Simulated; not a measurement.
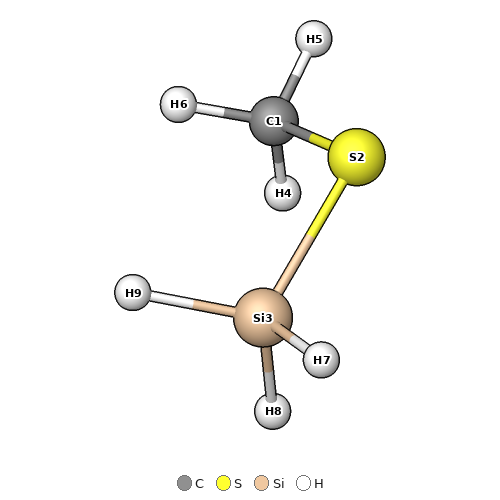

The system is CH₆SSi (SMILES CS[SiH3]) with the probe HF; the picture shows it without the atoms that are moved over the map. 
- The probe is moved over a plane parallel to the molecule's main plane, 3.32 Å above it.
- First axis: x of the probe's H atom. Second axis: y of the probe's H atom.
- Nothing is relaxed (molecule and probe rigid, the probe upright with H nearest the plane).
- The scan uses an 11 × 9 grid.
- All energies are given in kcal/mol relative to the lowest grid point.
- Method: RKS PBE-D4/def2-SVPD.

Range: x of the probe's H atom from −3.65 to 3.65 Å; y of the probe's H atom from −2.92 to 2.92 Å.

> What landscape does the calculation give?

The lowest grid point is at x of the probe's H atom = 0.00 Å, y of the probe's H atom = 1.46 Å. The bottom of the well lies between grid points, at about x of the probe's H atom = 0.11 Å, y of the probe's H atom = 1.10 Å, about 0.11 kcal/mol lower on the interpolated surface. The highest grid point, x of the probe's H atom = 3.65 Å, y of the probe's H atom = −2.92 Å, lies 3.34 kcal/mol above the lowest. Fitted over the points near the minimum, the curvatures are about 0.065 and 0.085 eV/Å² along the soft and the stiff direction.

| y of the probe's H atom ↓, x of the probe's H atom → | −3.65 | −2.92 | −2.19 | −1.46 | −0.73 | 0.00 | 0.73 | 1.46 | 2.19 | 2.92 | 3.65 |
| --- | --- | --- | --- | --- | --- | --- | --- | --- | --- | --- | --- |
| 2.92 | 2.90 | 2.76 | 2.52 | 2.16 | 1.75 | 1.49 | 1.56 | 1.94 | 2.42 | 2.80 | 3.02 |
| 2.19 | 2.81 | 2.62 | 2.29 | 1.76 | 1.10 | 0.67 | 0.82 | 1.45 | 2.17 | 2.71 | 3.02 |
| 1.46 | 2.70 | 2.47 | 2.09 | 1.44 | 0.57 | 0.00 | 0.26 | 1.14 | 2.04 | 2.69 | 3.05 |
| 0.73 | 2.60 | 2.31 | 1.91 | 1.30 | 0.49 | 0.00 | 0.35 | 1.26 | 2.13 | 2.75 | 3.09 |
| 0.00 | 2.49 | 2.09 | 1.66 | 1.23 | 0.86 | 0.75 | 1.13 | 1.78 | 2.40 | 2.88 | 3.16 |
| −0.73 | 2.44 | 1.89 | 1.32 | 1.05 | 1.24 | 1.60 | 2.00 | 2.36 | 2.73 | 3.04 | 3.23 |
| −1.46 | 2.51 | 1.93 | 1.29 | 1.10 | 1.58 | 2.16 | 2.55 | 2.77 | 3.01 | 3.17 | 3.28 |
| −2.19 | 2.68 | 2.23 | 1.77 | 1.67 | 2.06 | 2.54 | 2.87 | 3.04 | 3.17 | 3.26 | 3.32 |
| −2.92 | 2.88 | 2.62 | 2.38 | 2.34 | 2.56 | 2.86 | 3.07 | 3.19 | 3.27 | 3.32 | 3.34 |

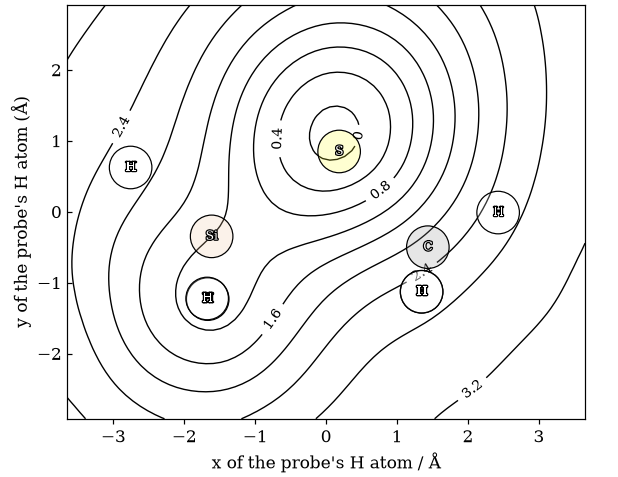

In the figure: contour lines labelled in kcal/mol, labelled circles for the molecule's atoms, projected on the plane. Between grid points the surface is interpolated.

The whole map (99 points run) took 9.3 min on 1 thread of Arm Neoverse V2 (shared host).
